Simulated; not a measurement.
# Sensitivity of the G0W0 gap of PtSe2 (1T monolayer)

A base run on PtSe2 (1T monolayer), then changed inputs.

Calculated with an electronic-structure code; G0W0 on PBEsol, plane waves, PAW; PAW set soft_1.

In doubt: GW ran without a cut-off Coulomb interaction for the vacuum (step 5), so the values of those runs are not to be relied on.

## 1. Starting point

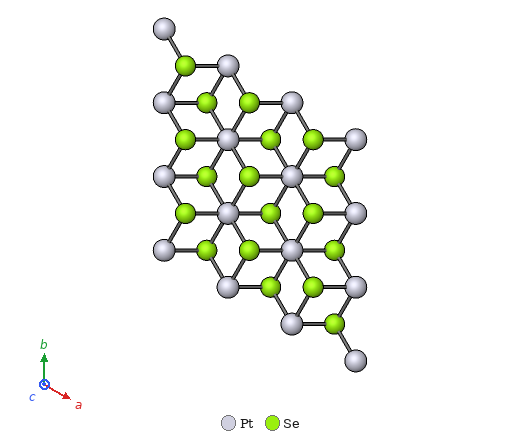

Start, viewed from above; platinum light grey, selenium green. 3×3×1 cells are drawn. Some periodic images of atoms are drawn too.

The cell holds 3 atoms: 1 Pt and 2 Se. Its edges and angles: a = 3.703 Å, b = 3.703 Å, c = 28.400 Å, α = 90.0°, β = 90.0°, γ = 120.0°. Vacuum lies along c.

The structure was relaxed with PBEsol. The runs that relaxed it are not among those shown. Spin-orbit coupling is left out unless a step names it. The Coulomb interaction is cut off across the vacuum.

## 2. The base run: 6×6×1 mesh, 410 empty bands, screening to 66 eV, PAW set soft_1 files

G0W0 replaces the xc potential by the self-energy, built once from these orbitals. Only a window of levels is corrected, while the sums run over the empty bands that the input names. This step takes PAW set soft_1 files.

Input file input.yaml:

```yaml
crystal:
  lattice:
    - [3.7031659121, 0.0, 0.0]
    - [-1.851582956, 3.2070357543, 0.0]
    - [0.0, 0.0, 28.4]
  atoms:
    - { symbol: Pt, position: [0.0, 0.0, 0.5] }
    - { symbol: Se, position: [0.3333333333, 0.6666666667, 0.5454944555] }
    - { symbol: Se, position: [0.6666666667, 0.3333333333, 0.4545055445] }
  periodic: [true, true, false]
kpoints:
  mp_grid: { grid: [6, 6, 1] }
hamiltonian:
  xc: pbesol
  pseudopotentials: { kind: paw, paw: { folder: soft_1 }, xc_functional: pbe }
scf:
  occupations: { method: fixed }
gw:
  n_empty_bands: 410
  ecut_chi: 66.0
  qp_bands: [v2, c2]
  qp_kpoints: band_edges
  screening: { model: contour_deformation }
```

Command:

```console
$ dft run input.yaml --threads 3 --pin off --max-ram 92160MiB --backend cuda --events-out ev --progress --plain --runs-dir out --devices 1 --max-vram 13GiB
```

Numbers of over 12 decimals in the logs are rounded to 6 here.

The program printed:

```text
GPUs: using 1 of 1 available (devices: 1).
Engine: dft, x86_64-unknown-linux-gnu
Pseudopotentials: kind: paw
Pseudopotential: Pt, paw, valence charge 18, recommended cutoff 420 eV (normal), soft_1/Pt.paw
Pseudopotential: Se, paw, valence charge 16, recommended cutoff 420 eV (normal), soft_1/Se.paw
Functional definition: PBEsol
  exchange = pbesol_x
  correlation = pbesol_c
device memory: the entry about to start is reckoned to put 3.0 GiB on a device that reports 32.4 GiB free (of which the cap on the GPU budget leaves the run 13.0 GiB)
GPU FFT provider: cuFFT
GPU libraries: cuBLAS 13.8.2, cuFFT 12.4.0, cuSOLVER 12.3.4
Crystal: 3 atoms, lattice volume = 337.284 Å³
Basis set: ecut = 420 eV, 6635 PW (Γ)
Bands: 30, of which v1, the nominal top of the filled ones, is band 25 counted from 1 (24 counted from 0)
Symmetry: 12 space group operations
Space group: P-3m1 (ITA 164), of the structure as read, at distance tolerance 7.0e-5 Å
k-points: 7 of 36
Non-local potential: Pt, projectors of the file, l = 0: 3, l = 1: 2, l = 2: 2, l = 3: 1
Non-local potential: Se, projectors of the file, l = 0: 2, l = 1: 2, l = 2: 3, l = 3: 1
PAW form: soft (Blöchl's): semilocal exchange-correlation on the pseudo side does not see the compensation charge
PAW frozen core: Pt, regenerated for the run's functional, and the local potential with it (the file was generated under x = pbe(κ = 0.804, μ = 0.219515), c = pbe(β = 0.066725))
PAW frozen core: Se, regenerated for the run's functional, and the local potential with it (the file was generated under x = pbe(κ = 0.804, μ = 0.219515), c = pbe(β = 0.066725))
PAW one-centre angular grid: Pt, 590 points (default); XC on 64 Gauss nodes
PAW one-centre angular grid: Se, 590 points (default); XC on 64 Gauss nodes
Initial density: superposition of atomic densities (neutral atoms: chi_scale 0, normalization atom)
Initial wavefunctions: pseudopotential atomic-orbital guess
GPU buffer pool allocated for 120000 grid points (all kernels)
GPU transforms: local potential and band sums: pruned to the plane-wave sphere, on 25×25×192
Functional: x = pbesol(κ = 0.804, μ = 0.123457), c = pbesol(β = 0.046)
SCF iter   1: F=—  HF=-23235.813935 eV  |F-HF|=—  |Δ(HF+E_count)|=         —  Δρ=3.51e-2  dr2=4.48e0  ethr=3.10e-3  ⟨swp⟩=6.6  Hψ=896  notcnv=0  defer=20
preconditioner: auto → Resta (q_TF=auto, 1.985 Å⁻¹)  ε∞=2.0  [insulator: Δε(μ)=1.868 eV  Ē_g=9.501 eV  n_scr=34 (ndim 8)  ℏωp=9.5 eV  f_vac=0.778  ε∞_Penn≈2.0  vacuum switching on, ρ_ref=6.5e-3 e/Å³]
SCF iter   2: F=—  HF=-23235.520393 eV  |F-HF|=—  |Δ(HF+E_count)|=   2.94e-1  Δρ=2.10e-2  dr2=3.00e0  ethr=3.10e-3  ⟨swp⟩=4.4  Hψ=568  notcnv=0  defer=21
[...]
E_aug_tail   = 0.000393  (compensation charges beyond the density's cutoff)
  E_ewald      = 49572.845979
  E_core_change = 2.303935  (= ΣΔE_core)
  E_smearing   = -0.000000  (= −TS)
  E_closure    = -0.000000  (closes the sum)
  Σ components = -23234.921715   (vs F -23234.921715, Δ=0.00e0)
--- Band table (eV; the first three rows and the last of 7) ---
  k-point 0: bands = [... 21 lower, -6.9665, -6.3554, -5.7515, -5.7515, -2.6584, -2.6584, -1.1025 (-1.1027°), -0.5075, ... 1 higher]
  k-point 1: bands = [... 21 lower, -7.7210, -5.9572, -5.8962, -5.8250, -4.0596, -3.0003, -0.2751 (-0.2766°), 0.0146, ... 1 higher]
  k-point 2: bands = [... 21 lower, -8.0813, -7.1383, -6.6316, -6.2995, -3.8926, -3.0426, -0.7548, 0.8604, ... 1 higher]
  k-point 6: bands = [... 21 lower, -8.3513, -8.0511, -6.7271, -6.7271, -3.8997, -3.8997, 0.4754, 2.5006, ... 1 higher]
  ° read free of the cell's end (the report's vacuum.weakly_bound_levels)
--- G₀W₀: contour deformation, 7 samples at zero and on the imaginary axis and 1 off it, 36 q-points, 410 empty bands' worth ---
  eigenvalues of the whole cell's RPA ε∞ on this k-mesh (on a slab, of 1 + 4πα/V) = 1.1632, 4.3065, 4.3065; static W/v taken at q = 0 is 0.451998
  bands read: the sum over 435 bands ends inside a degenerate multiplet in 1 slot, whose members it reads at an even weight; the widest, k=6: bands 435 to 436 (counted from 1) at 1/2 each
  gw.qp_kpoints: band_edges: 6 of 7 stored k-points solved, in 1 pass; an edge of the gap read off the rows below is read off those points alone
    valence top: of the k-points left out ik 3 came nearest to being solved in a further pass, in band 25 (counted from 1, as in the quasiparticle table): it holds the edge there only if its correction is more favourable than any solved in that band by at least 1.420 eV; those differ by 0.070 eV
    conduction bottom: of the k-points left out ik 3 came nearest to being solved in a further pass, in band 26 (counted from 1, as in the quasiparticle table): it holds the edge there only if its correction is more favourable than any solved in that band by at least 0.799 eV; those differ by 0.050 eV
    ik  band        ε_KS         Σx   Σc(E_QP)       V_xc       Z   E_QP_lin       E_QP  E_QP is
     0    24     -5.7515   -17.7526     1.2995   -16.2535  0.7146    -5.9526    -5.9511  root
     0    25     -5.7515   -17.7526     1.2995   -16.2535  0.7146    -5.9526    -5.9511  root
     0    26     -2.6584   -17.0428    -3.0316   -20.7367  0.6748    -1.9729    -1.9961  root
     0    27     -2.6584   -17.0428    -3.0316   -20.7367  0.6748    -1.9729    -1.9961  root
     1    24     -5.8962   -18.7679     1.8315   -16.6665  0.7065    -6.1692    -6.1662  root
     1    25     -5.8250   -19.5895     1.7240   -17.6608  0.7144    -6.0312    -6.0297  root
     1    26     -4.0596   -16.0531    -2.4996   -19.1796  0.7228    -3.4164    -3.4327  root
     1    27     -3.0003   -16.3437    -3.0539   -20.0554  0.6913    -2.3059    -2.3425  root
[...]
6    24     -6.7271   -25.1849     3.4240   -21.5291  0.6891    -6.9617    -6.9590  root
     6    25     -6.7271   -25.1849     3.4240   -21.5291  0.6891    -6.9617    -6.9590  root
     6    26     -3.8997   -15.7059    -2.9081   -19.2546  0.7114    -3.2399    -3.2590  root
     6    27     -3.8997   -15.7059    -2.9081   -19.2546  0.7114    -3.2399    -3.2590  root
[key lines of the parts left out:]
SCF converged after 8 iterations
Free energy (F): -23234.921715 eV
Fermi energy:    -5.751531 eV
```

Wall time 42 s (1 × NVIDIA H100 80GB HBM3 (shared by 6 runs) with 3 threads of AMD EPYC 7R13 (Zen 3), shared host); peak memory 1.7 GiB.

Numbers from this step:

| Property | Result |
| --- | --- |
| bands summed | 435 |
| plane waves in the screening matrix | 439 |
| q-points in the mesh | 36 |
| G0W0 gap on the mesh | 2.518 eV |
| k of the valence top | 0, 0, 0 |
| k of the conduction bottom | 0, 0.1667, 0 |
| starting gap on the mesh | 1.692 eV |
| Z at the valence top | 0.7146 |
| Z at the conduction bottom | 0.7228 |
| least direct G0W0 gap on the computed points | 2.597 eV |

The gap on the mesh goes from 1.69 eV to 2.52 eV, a correction of +0.83 eV. Between the two edge states, bare exchange in place of the xc potential would open the gap by 4.63 eV, and correlation takes back 3.80 eV.

## 3. Variant: frequency model

Changes to input.yaml since step 2:

```diff
@@ -22,2 +22,2 @@
   qp_kpoints: band_edges
-  screening: { model: contour_deformation }
+  screening: { model: godby_needs }
```

The program printed:

```text
GPUs: using 1 of 1 available (devices: 1).
[...]
GPU FFT provider: cuFFT
GPU libraries: cuBLAS 13.8.2, cuFFT 12.4.0, cuSOLVER 12.3.4
Crystal: 3 atoms, lattice volume = 337.284 Å³
Basis set: ecut = 420 eV, 6635 PW (Γ)
Bands: 30, of which v1, the nominal top of the filled ones, is band 25 counted from 1 (24 counted from 0)
Symmetry: 12 space group operations
[...]
k-points: 7 of 36
[...]
GPU buffer pool allocated for 120000 grid points (all kernels)
[...]
SCF iter   1: F=—  HF=-23235.813935 eV  |F-HF|=—  |Δ(HF+E_count)|=         —  Δρ=3.51e-2  dr2=4.48e0  ethr=3.10e-3  ⟨swp⟩=6.6  Hψ=896  notcnv=0  defer=20
[...]
SCF iter   8: F=-23234.921715 eV  HF=-23234.921715 eV  |F-HF|=6.05e-8  |Δ(HF+E_count)|=   4.93e-7  Δρ=4.88e-6  dr2=5.33e-8  ethr=2.00e-10  ⟨swp⟩=20.1  Hψ=1325  notcnv=0
SCF 1 converged in 8 iterations: F = -23234.921715 eV  dr2 = 5.33e-8
[...]
0    24     -5.7515   -17.7526     1.2550   -16.2535  0.7830    -5.9959    -5.9956  root
     0    25     -5.7515   -17.7526     1.2550   -16.2535  0.7830    -5.9959    -5.9956  root
     0    26     -2.6584   -17.0428    -2.8225   -20.7367  0.7787    -1.7844    -1.7870  root
     0    27     -2.6584   -17.0428    -2.8225   -20.7367  0.7787    -1.7844    -1.7870  root
     1    24     -5.8962   -18.7679     1.7790   -16.6665  0.7836    -6.2194    -6.2186  root
     1    25     -5.8250   -19.5895     1.6911   -17.6608  0.7840    -6.0629    -6.0626  root
     1    26     -4.0596   -16.0531    -2.4224   -19.1796  0.7929    -3.3526    -3.3556  root
     1    27     -3.0003   -16.3437    -2.8758   -20.0554  0.7859    -2.1559    -2.1644  root
[...]
6    24     -6.7271   -25.1849     3.3910   -21.5291  0.7806    -6.9926    -6.9919  root
     6    25     -6.7271   -25.1849     3.3910   -21.5291  0.7806    -6.9926    -6.9919  root
     6    26     -3.8997   -15.7059    -2.8109   -19.2546  0.7887    -3.1560    -3.1618  root
     6    27     -3.8997   -15.7059    -2.8109   -19.2546  0.7887    -3.1560    -3.1618  root
[key lines of the parts left out:]
SCF converged after 8 iterations
Free energy (F): -23234.921715 eV
Fermi energy:    -5.751531 eV
```

Wall time 23 s (1 × NVIDIA H100 80GB HBM3 (shared by 6 runs) with 3 threads); peak memory 2.1 GiB.

The G0W0 gap on the mesh is 2.640 eV.

Against the base:

```
        setting                 base       variant
frequency model  contour deformation  plasmon pole
```

```
                                    quantity  variant   base
                    starting gap on the mesh    1.692  1.692
                        G0W0 gap on the mesh    2.640  2.518
least direct G0W0 gap on the computed points    2.707  2.597
                        Z at the valence top    0.783  0.715
                  Z at the conduction bottom    0.793  0.723
```

## 4. Variant: taller cell

The cell differs from the one that the last finished run ended in (c 28.400 → 40.400 Å).

input.yaml, the sections that differ from step 3:

```yaml
crystal:
  lattice:
    - [3.7031659121, 0.0, 0.0]
    - [-1.851582956, 3.2070357543, 0.0]
    - [0.0, 0.0, 40.4]
  atoms:
    - { symbol: Pt, position: [0.0, 0.0, 0.5] }
    - { symbol: Se, position: [0.3333333333, 0.6666666667, 0.5319812509] }
    - { symbol: Se, position: [0.6666666667, 0.3333333333, 0.4680187491] }
  periodic: [true, true, false]
gw:
  n_empty_bands: 584
  ecut_chi: 66.0
  qp_bands: [v2, c2]
  qp_kpoints: band_edges
  screening: { model: contour_deformation }
# kpoints, hamiltonian, scf: as in step 3
```

The program printed:

```text
GPUs: using 1 of 1 available (devices: 1).
[...]
GPU FFT provider: cuFFT
GPU libraries: cuBLAS 13.8.2, cuFFT 12.4.0, cuSOLVER 12.3.4
Crystal: 3 atoms, lattice volume = 479.798 Å³
Basis set: ecut = 420 eV, 9375 PW (Γ)
Bands: 30, of which v1, the nominal top of the filled ones, is band 25 counted from 1 (24 counted from 0)
Symmetry: 12 space group operations
[...]
k-points: 7 of 36
[...]
GPU buffer pool allocated for 180000 grid points (all kernels)
[...]
SCF iter   1: F=—  HF=-23235.817416 eV  |F-HF|=—  |Δ(HF+E_count)|=         —  Δρ=2.94e-2  dr2=4.48e0  ethr=3.10e-3  ⟨swp⟩=6.3  Hψ=906  notcnv=0  defer=21
[...]
SCF iter   8: F=-23234.921725 eV  HF=-23234.921725 eV  |F-HF|=1.61e-8  |Δ(HF+E_count)|=   2.23e-7  Δρ=1.35e-6  dr2=1.27e-8  ethr=2.00e-10  ⟨swp⟩=22.1  Hψ=1271  notcnv=0
SCF 1 converged in 8 iterations: F = -23234.921725 eV  dr2 = 1.27e-8
[...]
0    24     -5.7516   -17.7527     1.2975   -16.2536  0.7145    -5.9547    -5.9532  root
     0    25     -5.7516   -17.7527     1.2975   -16.2536  0.7145    -5.9547    -5.9532  root
     0    26     -2.6584   -17.0430    -3.0334   -20.7368  0.6748    -1.9750    -1.9980  root
     0    27     -2.6584   -17.0430    -3.0334   -20.7368  0.6748    -1.9750    -1.9980  root
     1    24     -5.8962   -18.7699     1.8299   -16.6682  0.7065    -6.1711    -6.1680  root
     1    25     -5.8250   -19.5897     1.7220   -17.6609  0.7144    -6.0333    -6.0317  root
     1    26     -4.0596   -16.0533    -2.5012   -19.1797  0.7228    -3.4181    -3.4344  root
     1    27     -3.0004   -16.3438    -3.0557   -20.0555  0.6913    -2.3079    -2.3443  root
[...]
6    24     -6.7271   -25.1851     3.4221   -21.5292  0.6891    -6.9636    -6.9608  root
     6    25     -6.7271   -25.1851     3.4221   -21.5292  0.6891    -6.9636    -6.9608  root
     6    26     -3.8997   -15.7060    -2.9099   -19.2548  0.7114    -3.2417    -3.2607  root
     6    27     -3.8997   -15.7060    -2.9099   -19.2548  0.7114    -3.2417    -3.2607  root
[key lines of the parts left out:]
SCF converged after 8 iterations
Free energy (F): -23234.921725 eV
Fermi energy:    -5.751565 eV
```

The job ended after 51 s (1 × NVIDIA H100 80GB HBM3 (shared by 6 runs) with 3 threads; peak memory 2.4 GiB; 77 s of CPU time).

The G0W0 gap on the mesh is 2.519 eV.

Against the base:

```
        setting  base  variant
    empty bands   410      584
cell height (Å)  28.4     40.4
```

```
                                    quantity  variant   base
                    starting gap on the mesh    1.692  1.692
                        G0W0 gap on the mesh    2.519  2.518
least direct G0W0 gap on the computed points    2.597  2.597
                        Z at the valence top    0.715  0.715
                  Z at the conduction bottom    0.723  0.723
```

## 5. Variant: repeated sheets, Coulomb interaction not cut

The cell differs from the one that the last finished run ended in (c 40.400 → 14.600 Å).

input.yaml, the sections that differ from step 4:

```yaml
crystal:
  lattice:
    - [3.7031659121, 0.0, 0.0]
    - [-1.851582956, 3.2070357543, 0.0]
    - [0.0, 0.0, 14.6]
  atoms:
    - { symbol: Pt, position: [0.0, 0.0, 0.5] }
    - { symbol: Se, position: [0.3333333333, 0.6666666667, 0.5884960642] }
    - { symbol: Se, position: [0.6666666667, 0.3333333333, 0.4115039358] }
  periodic: [true, true, true]
gw:
  n_empty_bands: 211
  ecut_chi: 66.0
  qp_bands: [v2, c2]
  qp_kpoints: band_edges
  screening: { model: contour_deformation }
# kpoints, hamiltonian, scf: as in step 4
```

The program printed:

```text
GPUs: using 1 of 1 available (devices: 1).
[...]
GPU FFT provider: cuFFT
GPU libraries: cuBLAS 13.8.2, cuFFT 12.4.0, cuSOLVER 12.3.4
Crystal: 3 atoms, lattice volume = 173.392 Å³
Basis set: ecut = 420 eV, 3409 PW (Γ)
Bands: 30, of which v1, the nominal top of the filled ones, is band 25 counted from 1 (24 counted from 0)
Symmetry: 12 space group operations
[...]
k-points: 7 of 36
[...]
GPU buffer pool allocated for 62500 grid points (all kernels)
[...]
SCF iter   1: F=—  HF=-23235.806166 eV  |F-HF|=—  |Δ(HF+E_count)|=         —  Δρ=4.87e-2  dr2=4.44e0  ethr=3.10e-3  ⟨swp⟩=5.0  Hψ=757  notcnv=0  defer=19
[...]
SCF iter   8: F=-23234.921698 eV  HF=-23234.921698 eV  |F-HF|=6.52e-9  |Δ(HF+E_count)|=   1.32e-6  Δρ=4.59e-6  dr2=5.65e-8  ethr=2.00e-10  ⟨swp⟩=10.6  Hψ=1011  notcnv=0
SCF 1 converged in 8 iterations: F = -23234.921698 eV  dr2 = 5.65e-8
[...]
0    24      0.3870   -17.7819     1.4004   -16.2536  0.7195     0.2586     0.2591  root
     0    25      0.3870   -17.7819     1.4004   -16.2536  0.7195     0.2586     0.2591  root
     0    26      3.4802   -17.0165    -3.0726   -20.7367  0.6791     4.1470     4.1278  root
     0    27      3.4802   -17.0165    -3.0726   -20.7367  0.6791     4.1470     4.1278  root
     1    24      0.2424   -18.7879     1.9249   -16.6658  0.7110     0.0437     0.0451  root
     1    25      0.3135   -19.6129     1.8225   -17.6609  0.7193     0.1835     0.1841  root
     1    26      2.0790   -16.0410    -2.5322   -19.1798  0.7278     2.6988     2.6856  root
     1    27      3.1382   -16.3212    -3.0928   -20.0555  0.6958     3.8123     3.7798  root
[...]
6    24     -0.5885   -25.2005     3.5201   -21.5291  0.6935    -0.7408    -0.7398  root
     6    25     -0.5885   -25.2005     3.5201   -21.5291  0.6935    -0.7408    -0.7398  root
     6    26      2.2389   -15.6855    -2.9488   -19.2546  0.7161     2.8751     2.8593  root
     6    27      2.2389   -15.6855    -2.9488   -19.2546  0.7161     2.8751     2.8593  root
[key lines of the parts left out:]
SCF converged after 8 iterations
Free energy (F): -23234.921698 eV
Fermi energy:    0.387003 eV
```

Elapsed: 16 s, on 1 × NVIDIA H100 80GB HBM3 (shared by 6 runs) with 3 threads; peak memory 1.2 GiB; 21 s of CPU time.

Against the base:

```
        setting               base  variant
    empty bands                410      211
cell height (Å)               28.4     14.6
Coulomb cut-off  across the vacuum     none
```

```
                                    quantity  variant   base
                    starting gap on the mesh    1.692  1.692
                        G0W0 gap on the mesh    2.427  2.518
least direct G0W0 gap on the computed points    2.502  2.597
                        Z at the valence top    0.719  0.715
                  Z at the conduction bottom    0.728  0.723
```

## 6. What came out

```yaml
base: 2.52 eV, 42 s
frequency_model: 2.64 eV, 23 s
taller_cell: 2.52 eV, 51 s
repeated_sheets_coulomb_interaction_not_cut: 2.43 eV, 16 s
```

What this shows: Frequency model: the gap moves by +0.12 eV. Taller cell: the gap moves by +0.0004 eV. The variant differs from the base in empty bands and cell height together, so the change can't be laid to one of them. Repeated sheets, Coulomb interaction not cut: the gap moves by −0.09 eV and the time by a factor of 0.37; such settings are too crude to quote. The variant differs from the base in empty bands, cell height and Coulomb cut-off together, so the change can't be laid to one of them. All runs here use a coarse mesh and modest cutoffs; they test settings and are not final values. The mesh in the plane is coarse for a sheet; gap and any exciton binding can still move on denser ones. The runs have no spin polarisation. For a closed low-spin shell that is the natural state; where a d or f shell is open it is a constraint, and the gap is then not the crystal's own. With d states at the gap, one-shot GW leans hard on its start. The many-body steps are scalar-relativistic: spin-orbit coupling is not in them.

[Paths, hosts, dates, memory and timing lines, banners, echoed tables and standing remarks are left out of the program output.]

[Logs are printed without paths, hosts, clocks, repeated set-up lines and the standing remarks that a program may print on its own settings, such as how far it seeks lower states.]

[Runs of the session that timed out or met a known fault of the program may be left out.]

[Cells called generated may have been cut or substituted from an entry of the Crystallography Open Database or the Materials Project.]

[Hosts, paths, dates, database ids (printed as entryN), source tags and the programs' standing remarks are cut or masked in the printed files.]
